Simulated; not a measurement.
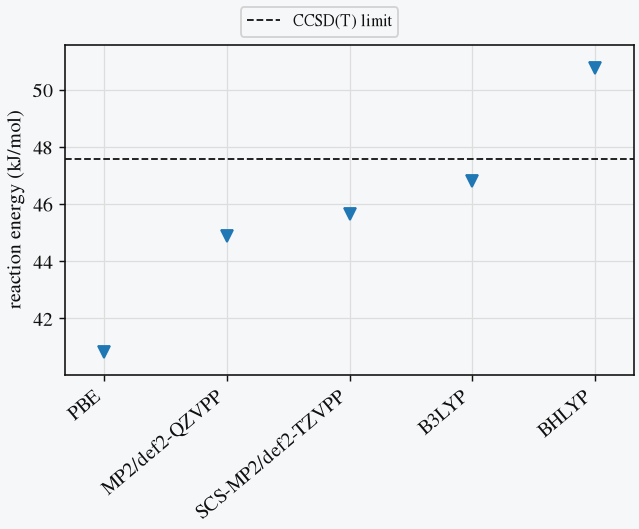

Electronic reaction energy of CH₄BF₂N (CNB(F)F) + HCl (Cl) → BClF₂ (FB(F)Cl) + CH₅N (CN) (SMILES in brackets) at several levels (functionals in def2-TZVPP unless a basis is named), isolated molecules at PBE0-D4 triple-zeta geometries, minima by their frequencies, no zero-point or thermal terms. The line is frozen-core CCSD(T) at the basis limit (MP2 extrapolated from triple and quadruple zeta, plus CCSD(T) less MP2 in a smaller set). The distance of MP2/def2-QZVPP and SCS-MP2/def2-TZVPP to the limit includes basis error.

Which level comes closest to the line (CCSD(T) limit), and which misses most?

Closest B3LYP (46.8 kJ/mol), against 47.6 kJ/mol; farthest PBE (40.8 kJ/mol).

Give the values.

```
             level  kJ/mol  less CCSD(T) limit
               PBE    40.8                −6.7
    MP2/def2-QZVPP    44.9                −2.7
SCS-MP2/def2-TZVPP    45.6                −1.9
             B3LYP    46.8                −0.8
             BHLYP    50.8                 3.2
     CCSD(T) limit    47.6                 0.0
```

Note: one conformer of each flexible molecule.
